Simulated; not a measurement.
## Geometry relaxation of Cr$_{3}$AgIr (part 1 of 3)

- system: Cr$_{3}$AgIr (Pm-3m, 5 atoms in the cell)
- method: DFT r2SCAN, scalar-relativistic, plane waves, PAW, spin-polarised

The structure was made by swapping elements on the sites of another compound; it need not be a known phase. It belongs to a series of runs on one base structure; here: cubic perovskite type (Pm-3m, No. 221). Figures and captions count atoms from 1; the log counts them from 0 in places.

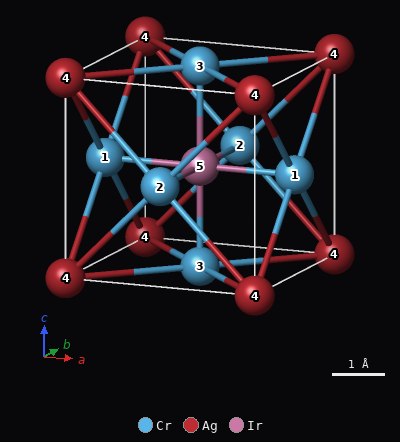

The input geometry (ball-and-stick view of the cell of the calculation, seen slightly off an axis; atoms are numbered from 1 in the order of the input). An atom can appear more than once, as a periodic image.

Input
```yaml
crystal:
  lattice:
    - [4.0121406369, 0.0, 0.0]
    - [0.0, 4.0121406369, 0.0]
    - [0.0, 0.0, 4.0121406369]
  atoms:
    - { symbol: Cr, position: [0.0, 0.5, 0.5], spin: 1.11 }
    - { symbol: Cr, position: [0.5, 0.0, 0.5], spin: 1.11 }
    - { symbol: Cr, position: [0.5, 0.5, 0.0], spin: 1.11 }
    - { symbol: Ag, position: [0.0, 0.0, 0.0] }
    - { symbol: Ir, position: [0.5, 0.5, 0.5] }
basis:
  ecutwfc: 500
kpoints:
  mp_grid: { grid: [4, 4, 4] }
hamiltonian:
  xc: r2scan
scf:
  occupations: { method: gaussian, width: 0.1 }
  lower_state_search: "off"
output:
  forces: true
  stress: true
  eigenvalues: true
  populations: true
magnetization:
  spin_polarized: true
relax:
  adjacent_minimum: "off"
  f_tol: 0.04
  max_steps: 70
  cell: { stress_tol: 0.4 }
```

Hardware: 1 thread of Intel Xeon @ 2.50GHz (Skylake/Cascade Lake), 16 GiB of memory available, shared host.

Launched with:
```bash
dft run input.yaml --threads 1 --pin off --max-ram 2560MiB --backend cpu --events-out ev --progress --plain --runs-dir out
```

Log
```
Engine: dft, x86_64-unknown-linux-gnu
Pseudopotentials: kind: paw
Pseudopotential: Cr, paw, valence charge 14, recommended cutoff 500 eV (meta_gga), Cr.paw
Pseudopotential: Ag, paw, valence charge 19, recommended cutoff 500 eV (meta_gga), Ag.paw
Pseudopotential: Ir, paw, valence charge 17, recommended cutoff 500 eV (meta_gga), Ir.paw
Functional definition: r2SCAN
  parameter k0 = 0.174
  parameter k1 = 0.065
  parameter a1 = 4.9479
  exchange = r2scan_x(k0 = k0, k1 = k1, a1 = a1)
  correlation = r2scan_c
Crystal: 5 atoms, lattice volume = 64.585 Å³
Basis set: ecut = 500 eV, 1647 PW (Γ), exchange–correlation on 120×120×120 points (64 copies of the dense FFT grid, shifted against one another)
Bands: 49, of which v1, the nominal top of the filled ones, is band 39 counted from 1 (38 counted from 0)
Symmetry: 48 space group operations
Space group: Pm-3m (ITA 221), of the structure as read, at distance tolerance 4.0e-5 Å
Magnetic group: BNS 221.92 (UNI 1594), of the structure as read, at distance tolerance 4.0e-5 Å
k-points: 10 of 64
Non-local potential: Cr, projectors of the file, l = 0: 3, l = 1: 2, l = 2: 3, l = 3: 1
Non-local potential: Ag, projectors of the file, l = 0: 3, l = 1: 2, l = 2: 2, l = 3: 1
Non-local potential: Ir, projectors of the file, l = 0: 3, l = 1: 2, l = 2: 2, l = 3: 1
PAW form: soft (Blöchl's): semilocal exchange-correlation on the pseudo side does not see the compensation charge
PAW frozen core: Cr, regenerated for the run's functional (the file was generated under x = pbe(κ = 0.804, μ = 0.2195149727645171), c = pbe(β = 0.06672455060314922))
PAW frozen core: Ag, regenerated for the run's functional (the file was generated under x = pbe(κ = 0.804, μ = 0.2195149727645171), c = pbe(β = 0.06672455060314922))
PAW frozen core: Ir, regenerated for the run's functional (the file was generated under x = pbe(κ = 0.804, μ = 0.2195149727645171), c = pbe(β = 0.06672455060314922))
PAW one-centre angular grid: Cr, 590 points (default); XC on 160 Gauss nodes
PAW one-centre angular grid: Ag, 590 points (default); XC on 160 Gauss nodes
PAW one-centre angular grid: Ir, 590 points (default); XC on 160 Gauss nodes
Initial density: superposition of atomic densities (chi_scale 0.1, normalization cell, long waves kept (reshape's long-wave potential 0.00 eV rms))
Starting moments: Σ|m| = 3.33 μB on 3 of 5 sites
Initial wavefunctions: pseudopotential atomic-orbital guess
Functional: x = r2scan, c = r2scan; τ floored in thin density (d = 2e-4 eV/Å³)
SCF iter   1: F=-29679.209170 eV  HF=-29688.214762 eV  |F-HF|=9.01e0  |Δ(HF+E_count)|=         —  Δρ=9.30e-2 (↑9.30e-2 ↓4.68e-2)  dr2=1.16e1  dr2_τ=2.27e-1  dr2_m=6.25e-1  M=2.060 μB ∫|m|=2.171 μB  β_m=0.30  ethr=3.10e-3  ⟨swp⟩=5.5  Hψ=3192  notcnv=0
preconditioner: auto → Kerker (q_TF=auto, 2.815 Å⁻¹)  [metal: Δε(μ)=0.030 eV  Ē_g=6.917 eV  σ=0.100 eV  W_gap=0.16  n_scr=26 (ndim 8)  ℏωp=28.5 eV  f_vac=0.000  D(μ)=7.08/eV (n_scr^D=92)]
spin=Collinear: Kerker preconditioning applied to the charge; magnetization (m = ρ↑ − ρ↓) channel mixes plain (no charge-response kernel on spin).
SCF iter   2: F=-29685.686009 eV  HF=-29686.547200 eV  |F-HF|=8.61e-1  |Δ(HF+E_count)|=    1.67e0  Δρ=3.84e-2 (↑3.84e-2 ↓3.05e-2)  dr2=2.06e0  dr2_τ=5.18e-2  dr2_m=2.50e-1  M=2.071 μB ∫|m|=2.277 μB  β_m=0.30  ethr=3.10e-3  ⟨swp⟩=2.5  Hψ=1859  notcnv=0  defer=55  κ⁻¹=1.0e0(r=1)
SCF iter   3: F=-29686.455767 eV  HF=-29686.530350 eV  |F-HF|=7.46e-2  |Δ(HF+E_count)|=   1.69e-2  Δρ=2.32e-2 (↑1.86e-2 ↓2.32e-2)  dr2=5.62e-1  dr2_τ=1.60e-2  dr2_m=9.72e-2  M=2.193 μB ∫|m|=2.407 μB  β_m=0.30  ethr=2.64e-3  ⟨swp⟩=2.0  Hψ=1302  notcnv=0  defer=59  κ⁻¹=2.4e-2(r=2)
SCF iter   4: F=-29686.657651 eV  HF=-29686.586739 eV  |F-HF|=7.09e-2  |Δ(HF+E_count)|=   5.64e-2  Δρ=1.19e-2 (↑9.88e-3 ↓1.19e-2)  dr2=6.47e-2  dr2_τ=4.61e-3  dr2_m=4.19e-2  M=2.304 μB ∫|m|=2.541 μB  β_m=1.00  ethr=7.21e-4  ⟨swp⟩=2.2  Hψ=1640  notcnv=0  defer=59  κ⁻¹=1.8e-3(r=3)
SCF iter   5: F=-29686.725264 eV  HF=-29686.673664 eV  |F-HF|=5.16e-2  |Δ(HF+E_count)|=   8.69e-2  Δρ=9.02e-3 (↑9.02e-3 ↓4.63e-3)  dr2=1.67e-2  dr2_τ=1.41e-3  dr2_m=2.06e-2  M=2.505 μB ∫|m|=2.760 μB  β_m=1.00  ethr=8.29e-5  ⟨swp⟩=2.0  Hψ=1954  notcnv=0  defer=58  κ⁻¹=3.8e-4(r=4)
SCF iter   6: F=-29686.805830 eV  HF=-29686.715900 eV  |F-HF|=8.99e-2  |Δ(HF+E_count)|=   4.22e-2  Δρ=9.22e-3 (↑9.22e-3 ↓2.97e-3)  dr2=1.18e-2  dr2_τ=1.03e-3  dr2_m=1.53e-2  M=2.637 μB ∫|m|=2.907 μB  β_m=1.00  ethr=2.14e-5  ⟨swp⟩=2.0  Hψ=1778  notcnv=0  defer=58  κ⁻¹=3.5e-5(r=5)
SCF iter   7: F=-29686.867824 eV  HF=-29686.767827 eV  |F-HF|=1.00e-1  |Δ(HF+E_count)|=   5.19e-2  Δρ=1.30e-2 (↑1.30e-2 ↓5.75e-3)  dr2=4.48e-2  dr2_τ=2.08e-3  dr2_m=1.70e-2  M=2.785 μB ∫|m|=3.064 μB  β_m=1.00  ethr=1.51e-5  ⟨swp⟩=2.0  Hψ=1819  notcnv=0  defer=58  κ⁻¹=3.1e-5(r=6)
SCF iter   8: F=-29686.903908 eV  HF=-29686.832536 eV  |F-HF|=7.14e-2  |Δ(HF+E_count)|=   6.47e-2  Δρ=1.13e-2 (↑1.13e-2 ↓6.43e-3)  dr2=5.00e-2  dr2_τ=1.57e-3  dr2_m=1.50e-2  M=2.948 μB ∫|m|=3.236 μB  β_m=1.00  ethr=1.51e-5  ⟨swp⟩=2.0  Hψ=1786  notcnv=0  defer=58  κ⁻¹=2.5e-5(r=7)
SCF iter   9: F=-29686.925639 eV  HF=-29686.874154 eV  |F-HF|=5.15e-2  |Δ(HF+E_count)|=   4.16e-2  Δρ=6.92e-3 (↑6.92e-3 ↓4.94e-3)  dr2=2.67e-2  dr2_τ=6.91e-4  dr2_m=5.21e-3  M=3.033 μB ∫|m|=3.340 μB  β_m=1.00  ethr=1.51e-5  ⟨swp⟩=2.1  Hψ=1797  notcnv=0  defer=58  κ⁻¹=1.8e-6(r=8)
SCF iter  10: F=-29686.925281 eV  HF=-29686.905947 eV  |F-HF|=1.93e-2  |Δ(HF+E_count)|=   3.18e-2  Δρ=7.61e-3 (↑7.61e-3 ↓5.93e-3)  dr2=4.24e-2  dr2_τ=9.26e-4  dr2_m=3.34e-3  M=3.089 μB ∫|m|=3.416 μB  β_m=1.00  ethr=1.51e-5  ⟨swp⟩=2.0  Hψ=1246  notcnv=0  defer=58  κ⁻¹=5.1e-6(r=8)
SCF iter  11: F=-29686.948347 eV  HF=-29686.922334 eV  |F-HF|=2.60e-2  |Δ(HF+E_count)|=   1.64e-2  Δρ=3.58e-3 (↑3.58e-3 ↓2.72e-3)  dr2=6.24e-3  dr2_τ=2.60e-4  dr2_m=2.18e-3  M=3.153 μB ∫|m|=3.491 μB  β_m=1.00  ethr=1.51e-5  ⟨swp⟩=2.0  Hψ=1634  notcnv=0  defer=58  κ⁻¹=3.1e-5(r=8)
SCF iter  12: F=-29686.949837 eV  HF=-29686.936496 eV  |F-HF|=1.33e-2  |Δ(HF+E_count)|=   1.42e-2  Δρ=4.33e-3 (↑4.33e-3 ↓3.13e-3)  dr2=1.19e-2  dr2_τ=2.88e-4  dr2_m=1.96e-3  M=3.205 μB ∫|m|=3.557 μB  β_m=1.20  ethr=8.00e-6  ⟨swp⟩=1.8  Hψ=1206  notcnv=0  defer=61
Mixer restart at iter 12: flushing history
spin-set hold released at iteration 12 (site moments contracting): the magnetisation degrees of freedom join the quasi-Newton model from the next iteration; the mixer history was flushed
SCF iter  13: F=-29686.957581 eV  HF=-29686.942371 eV  |F-HF|=1.52e-2  |Δ(HF+E_count)|=   5.88e-3  Δρ=2.77e-3 (↑2.77e-3 ↓2.44e-3)  dr2=4.72e-3  dr2_τ=1.66e-4  dr2_m=6.82e-4  M=3.255 μB ∫|m|=3.618 μB  β_m=1.20  ethr=8.00e-6  ⟨swp⟩=2.2  Hψ=1352  notcnv=0  defer=61  κ⁻¹=1.0e0(r=1)
SCF iter  14: F=-29686.963050 eV  HF=-29686.955583 eV  |F-HF|=7.47e-3  |Δ(HF+E_count)|=   1.32e-2  Δρ=1.30e-3 (↑1.30e-3 ↓1.27e-3)  dr2=8.97e-4  dr2_τ=3.69e-5  dr2_m=3.71e-5  M=3.313 μB ∫|m|=3.698 μB  β_m=1.20  ethr=6.05e-6  ⟨swp⟩=2.0  Hψ=1578  notcnv=0  defer=60  κ⁻¹=4.3e-2(r=2)
SCF iter  15: F=-29686.964314 eV  HF=-29686.962109 eV  |F-HF|=2.20e-3  |Δ(HF+E_count)|=   6.53e-3  Δρ=7.79e-4 (↑7.49e-4 ↓7.79e-4)  dr2=3.06e-4  dr2_τ=1.21e-5  dr2_m=3.47e-5  M=3.334 μB ∫|m|=3.731 μB  β_m=1.20  ethr=1.15e-6  ⟨swp⟩=2.0  Hψ=1733  notcnv=0  defer=60  κ⁻¹=1.7e-2(r=3)
SCF iter  16: F=-29686.964872 eV  HF=-29686.964596 eV  |F-HF|=2.75e-4  |Δ(HF+E_count)|=   2.49e-3  Δρ=4.02e-4 (↑3.15e-4 ↓4.02e-4)  dr2=8.54e-5  dr2_τ=2.87e-6  dr2_m=1.01e-5  M=3.352 μB ∫|m|=3.759 μB  β_m=1.20  ethr=3.92e-7  ⟨swp⟩=2.0  Hψ=1736  notcnv=0  defer=60  κ⁻¹=6.3e-3(r=4)
SCF iter  17: F=-29686.965048 eV  HF=-29686.964962 eV  |F-HF|=8.61e-5  |Δ(HF+E_count)|=   3.65e-4  Δρ=2.32e-4 (↑1.55e-4 ↓2.32e-4)  dr2=2.60e-5  dr2_τ=8.84e-7  dr2_m=6.56e-6  M=3.364 μB ∫|m|=3.777 μB  β_m=1.20  ethr=1.09e-7  ⟨swp⟩=2.0  Hψ=1720  notcnv=0  defer=60  κ⁻¹=7.8e-4(r=5)
SCF iter  18: F=-29686.965067 eV  HF=-29686.965006 eV  |F-HF|=6.09e-5  |Δ(HF+E_count)|=   4.44e-5  Δρ=1.40e-4 (↑1.27e-4 ↓1.40e-4)  dr2=1.87e-5  dr2_τ=3.68e-7  dr2_m=5.50e-7  M=3.368 μB ∫|m|=3.781 μB  β_m=1.20  ethr=3.33e-8  ⟨swp⟩=2.0  Hψ=1564  notcnv=0  defer=60  κ⁻¹=5.8e-4(r=6)
SCF iter  19: F=-29686.965085 eV  HF=-29686.965066 eV  |F-HF|=1.89e-5  |Δ(HF+E_count)|=   5.98e-5  Δρ=9.51e-5 (↑6.84e-5 ↓9.51e-5)  dr2=6.06e-6  dr2_τ=1.24e-7  dr2_m=5.07e-7  M=3.368 μB ∫|m|=3.781 μB  β_m=1.20  ethr=2.39e-8  ⟨swp⟩=2.0  Hψ=1670  notcnv=0  defer=58  κ⁻¹=1.9e-4(r=7)
SCF iter  20: F=-29686.965095 eV  HF=-29686.965092 eV  |F-HF|=3.48e-6  |Δ(HF+E_count)|=   2.60e-5  Δρ=2.98e-5 (↑2.49e-5 ↓2.98e-5)  dr2=1.12e-6  dr2_τ=2.01e-8  dr2_m=3.78e-8  M=3.371 μB ∫|m|=3.784 μB  β_m=1.20  ethr=7.77e-9  ⟨swp⟩=2.5  Hψ=1679  notcnv=0  defer=58  κ⁻¹=6.5e-5(r=8)
SCF iter  21: F=-29686.965097 eV  HF=-29686.965095 eV  |F-HF|=1.52e-6  |Δ(HF+E_count)|=   3.42e-6  Δρ=2.04e-5 (↑2.04e-5 ↓2.03e-5)  dr2=3.50e-7  dr2_τ=1.20e-8  dr2_m=1.21e-7  M=3.371 μB ∫|m|=3.784 μB  β_m=1.20  ethr=1.44e-9  ⟨swp⟩=2.0  Hψ=1578  notcnv=0  defer=58  κ⁻¹=2.5e-5(r=8)
SCF iter  22: F=-29686.965097 eV  HF=-29686.965097 eV  |F-HF|=2.71e-7  |Δ(HF+E_count)|=   1.81e-6  Δρ=9.79e-6 (↑8.71e-6 ↓9.79e-6)  dr2=1.05e-7  dr2_τ=3.26e-9  dr2_m=1.36e-8  M=3.371 μB ∫|m|=3.785 μB  β_m=1.20  ethr=4.48e-10  ⟨swp⟩=2.2  Hψ=1664  notcnv=0  defer=58  κ⁻¹=5.6e-5(r=8)
SCF iter  23: F=-29686.965098 eV  HF=-29686.965097 eV  |F-HF|=1.04e-7  |Δ(HF+E_count)|=   3.50e-7  Δρ=5.74e-6 (↑4.54e-6 ↓5.74e-6)  dr2=2.84e-8  dr2_τ=1.05e-9  dr2_m=1.62e-9  M=3.371 μB ∫|m|=3.784 μB  ethr=1.28e-10  ⟨swp⟩=9.2  Hψ=3569  notcnv=0
SCF 1 converged in 23 iterations: F = -29686.965098 eV  dr2 = 2.84e-8
  greatest PAW one-centre occupation: 1.012 electrons in one spin orbital (limit 2), on the Ir atom at site 4 (counted from 0), in its partial waves of l = 1
relax step   1: F+E_penalty+E_count = -29686.96509760 eV  Δ(F+E_penalty+E_count) = +0.000e0 eV  max|allowed force component| = 8.052e-29 eV/Å  Δτ_max = 0.0000 Å  P = +97.176 GPa  Ω = 64.585 Å³  (23 SCF iters, dr2 threshold 1.00e-7 eV, accepted)
Crystal: 5 atoms, lattice volume = 74.498 Å³
Basis set: ecut = 500 eV, 1863 PW (Γ), exchange–correlation on 120×120×120 points (64 copies of the dense FFT grid, shifted against one another)
Initial density: handed on by an earlier stage of this run
Starting moments: Σ|m| = 3.33 μB on 3 of 5 sites; this step starts from the density that it was given
Initial wavefunctions: those handed on with the density
iter 1 solved again at ethr=3.86e-4 eV; its pass at ethr=3.10e-3 eV (dr2=3.01e-1 eV) is discarded
```

Cost: the r2SCAN cell relaxation behind this (5 atoms in its input) took 4.4 min (wall time) on one thread of Intel Xeon Platinum 8175M (Skylake/Cascade Lake). The machine was shared, so the time is rough. The program was a development build.
